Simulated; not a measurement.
A series of calculations on CH$_{5}$AsO

Part 1: Relaxation

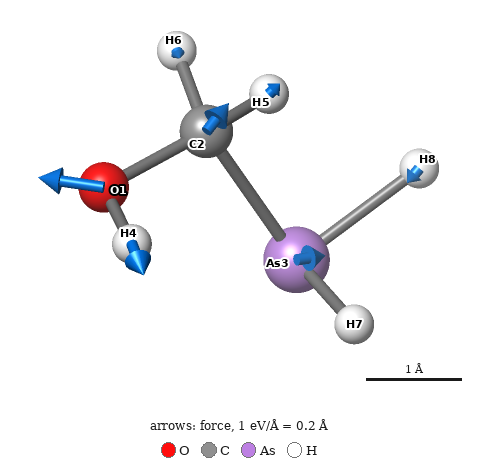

Starting geometry of CH₅AsO with the computed forces as blue arrows. The picture is a ball-and-stick view, seen at a tilt.

The run was meant to prepare an end point of a later path (inversion) calculation, from a guessed geometry; whether the relaxed structure still is that end point isn't judged here.

Theory: RKS revPBE-D4/def2-SVP.

Input file:
```yaml
crystal:
  periodic: [false, false, false]
  atoms:
    - { symbol: O, position_ang: [-1.3681, 0.6575, -0.4441] }
    - { symbol: C, position_ang: [-0.1466, 0.6352, 0.1182] }
    - { symbol: As, position_ang: [0.9254, -0.6969, -0.8399] }
    - { symbol: H, position_ang: [-1.7927, -0.141, -0.2307] }
    - { symbol: H, position_ang: [-0.2132, 0.3689, 1.1801] }
    - { symbol: H, position_ang: [0.3453, 1.6459, 0.0271] }
    - { symbol: H, position_ang: [0.2388, -1.8885, -0.138] }
    - { symbol: H, position_ang: [2.1032, -0.6383, 0.2716] }
basis:
  gaussian: { orbitals: def2-SVP }
hamiltonian:
  xc: revpbe
  dispersion: d4
relax:
  f_tol: 0.015
  max_steps: 40
output:
  orbitals: {}
```

Command:
```bash
dft run input.yaml --threads 1 --pin off --max-ram 2048MiB --backend cpu --events-out ev --progress --plain --runs-dir out
```

Question: Is this structure relaxed? If not, where do the atoms go?

Answer: It isn't relaxed: the largest force vector, on O1, is 3.55 eV/Å. The final displacements follow the starting forces only in part (cosine between the two patterns 0.41). H8 moves most after the best rigid fit: 0.14 Å. By element the largest moves are H 0.14 Å, As 0.13 Å, O 0.08 Å, C 0.03 Å. Near-neighbour distances that change, for instance: C2–As3 1.960 → 2.038 Å, As3–H8 1.621 → 1.547 Å, O1–C2 1.345 → 1.412 Å, O1–H4 0.929 → 0.975 Å. Bond angles that change, for instance: O1–C2–As3 107.7° → 111.1°, O1–C2–H6 110.3° → 107.4°, O1–C2–H5 110.7° → 113.6°. The energy falls by 29.3 kJ/mol in 9 accepted moves (10 points after the start). The largest force component goes from 2.5 to 0.0045 eV/Å. The line search rejected the trial step at point 9 of the run, counted from 0. Cost: 33 s on 1 thread of Intel(R) Xeon(R) Platinum 8488C (Sapphire Rapids), with other jobs on the host, peak memory 0.13 GiB.

Part 2: Relaxation

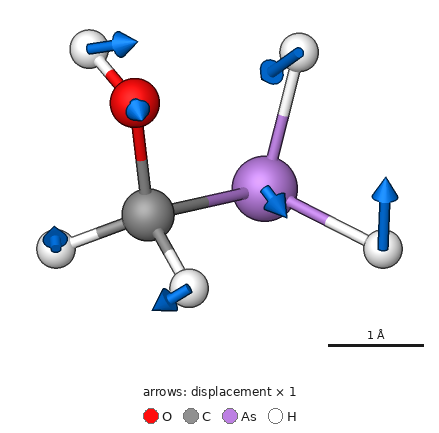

A relaxation of CH$_{5}$AsO. The starting structure is drawn; blue arrows show the displacements, at their true length. The two geometries are superimposed by the best rigid fit.

Style: ball-and-stick. Shown at a tilt.

The run was meant to prepare an end point of a later path (inversion) calculation, from a guessed geometry; whether the relaxed structure still is that end point isn't judged here.

Level of theory: RKS revPBE-D4/def2-SVP. Set-up: no spin polarisation; force threshold 0.015 eV/Å; at most 40 steps.

Question: Atoms of which element are displaced furthest, and by how much?

Answer: Hydrogen: up to 0.87 Å, against 0.42 Å for arsenic.

Question: Describe the change and its energy.

Answer: The energy falls by 53.0 kJ/mol in 13 accepted moves (15 points after the start). The largest force component goes from 2.8 to 0.012 eV/Å. The line search rejected the trial steps at points 10, 14 of the run, counted from 0. The atom that moves furthest after the best rigid fit is an H atom (0.87 Å). Largest moves by element: H 0.87 Å, As 0.42 Å, O 0.36 Å, C 0.08 Å. Among the contacts that change: As–H 1.621 → 1.541 Å, As–C 1.960 → 2.029 Å, C–O 1.345 → 1.407 Å, H–O 0.929 → 0.975 Å. Among the angles between lasting bonds that change: O–C–As 107.7° → 116.4°, As–C–H 110.0° → 105.6°, As–C–H 109.3° → 106.1°. Among other motions, groups turn about As–C by about 60°.

Part 3: Path

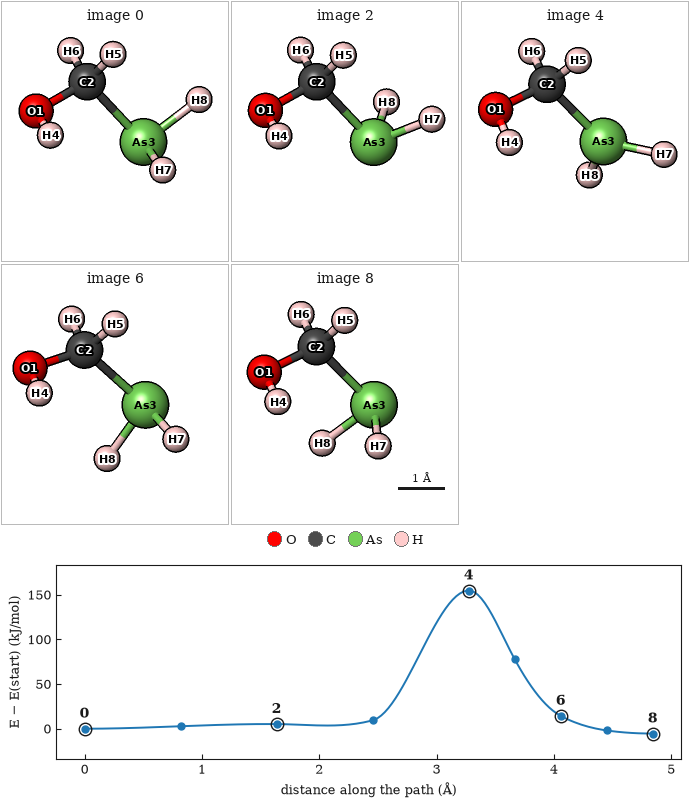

A nudged-elastic-band calculation for CH5AsO. Images are numbered from 0 (start) to 8 (end). Style: ball-and-stick. Shown at a tilt.

Theory: RKS revPBE-D4/def2-SVP.

The input:
```yaml
crystal:
  periodic: [false, false, false]
  atoms:
    - { symbol: O, position_ang: [-1.444952, 0.673073, -0.434923] }
    - { symbol: C, position_ang: [-0.151281, 0.660198, 0.130093] }
    - { symbol: As, position_ang: [1.051964, -0.681993, -0.820714] }
    - { symbol: H, position_ang: [-1.866808, -0.176927, -0.208988] }
    - { symbol: H, position_ang: [-0.145368, 0.4607, 1.226074] }
    - { symbol: H, position_ang: [0.293258, 1.662492, -0.036485] }
    - { symbol: H, position_ang: [0.271851, -1.885651, -0.239869] }
    - { symbol: H, position_ang: [2.083436, -0.769091, 0.329113] }
basis:
  gaussian: { orbitals: def2-SVP }
hamiltonian:
  xc: revpbe
  dispersion: d4
neb:
  order_check: false
  images: 7
  f_tol: 0.05
  max_iterations: 46
  initial_path: idpp
  final_atoms:
    - { symbol: O, position_ang: [-1.12824893, 0.60428299, -0.63791658] }
    - { symbol: C, position_ang: [-0.12947008, 0.66679769, 0.35125409] }
    - { symbol: As, position_ang: [1.33420836, -0.73501041, 0.24585754] }
    - { symbol: H, position_ang: [-1.54637449, -0.27406486, -0.57100513] }
    - { symbol: H, position_ang: [-0.52681452, 0.60821246, 1.3944716] }
    - { symbol: H, position_ang: [0.37663964, 1.64902503, 0.24998781] }
    - { symbol: H, position_ang: [0.31693843, -1.89881379, 0.20466676] }
    - { symbol: H, position_ang: [1.39522159, -0.67762811, -1.29301508] }
```

Launched with:
```bash
dft run input.yaml --threads 1 --pin off --max-ram 2048MiB --backend cpu --events-out ev --progress --plain --runs-dir out
```

> What happens along the path, and what is the barrier?

The motion is an umbrella inversion at As3. No bond forms or breaks between the ends. Bond angles that change up to the highest image, for instance: C2–As3–H8 94.8° → 124.0°, C2–As3–H7 92.3° → 120.4°. The highest point, image 4, lies 154.8 kJ/mol above the start and 160.2 kJ/mol above the end; the end is at −5.4 kJ/mol relative to the start. The band converged in 12 iterations. The largest component of the band force went from 1.8 to 0.046 eV/Å. The climbing image converged on the top of the path. Its vibrational analysis gives one imaginary mode (870i cm⁻¹), as a transition state must have.

The run took 3.9 min on 1 thread of Intel(R) Xeon(R) Platinum 8488C (Sapphire Rapids), with other jobs on the host, peak memory 0.26 GiB.
